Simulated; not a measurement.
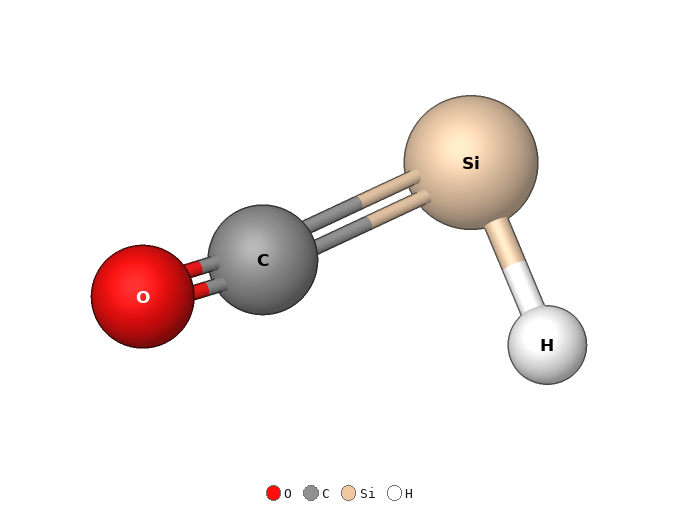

State: charge +1, singlet. The computed structure is the end point of a PBE0-D4/def2-TZVP optimisation. No frequency run is at hand to confirm it as a minimum. Properties computed with RKS PBE0-D4/def2-TZVPP.

Question: Give the HOMO energy (Kohn–Sham orbital) at this level.

Answer: −14.37 eV.

Question: What is the LUMO energy (Kohn–Sham orbital)?

Answer: −10.26 eV.

Time and hardware: the PBE0-D4/def2-TZVPP run behind this (4 atoms in its input) took 0.9 s (wall time) on 2 threads of Arm Neoverse V1. The host was shared with other jobs. The program was a development build.
